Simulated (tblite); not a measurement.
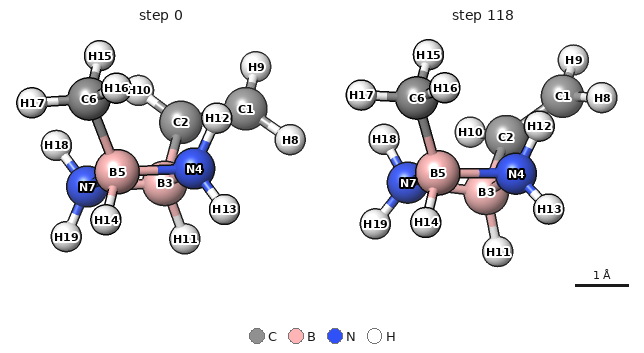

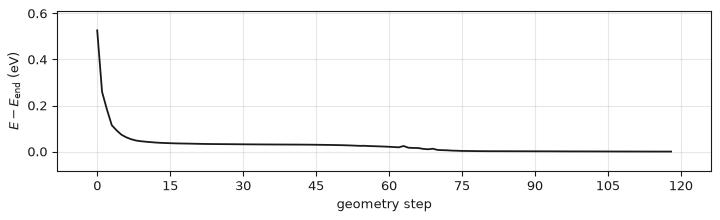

First and last geometry of a relaxation of C$_{3}$H$_{12}$B$_{2}$N$_{2}$, with the history of the run. Style: ball-and-stick. Shown from a free direction.

Method: tblite, GFN2-xTB geometry optimisation, gas phase. 

Question: Read the history and describe the run.

Answer: It converged. After 118 geometry steps the energy has fallen by 0.527 eV. H10 moves most after the best rigid fit: 1.04 Å. Largest moves by element: H 1.04 Å, C 0.33 Å, B 0.20 Å, N 0.12 Å. Near-neighbour distances that change, for instance: B3–N4 1.527 → 1.582 Å, B3–N7 1.536 → 1.591 Å, N4–H12 1.061 → 1.013 Å, B5–N7 1.551 → 1.592 Å. Bond angles that change, for instance: H18–N7–H19 116.4° → 108.1°, H12–N4–H13 114.5° → 108.2°, C1–C2–B3 121.3° → 127.1°. Among other motions, torsion angles change about C2–B3 by about 45°. Cost: 1.1 s on 1 thread of Arm Neoverse N1, on a shared host.
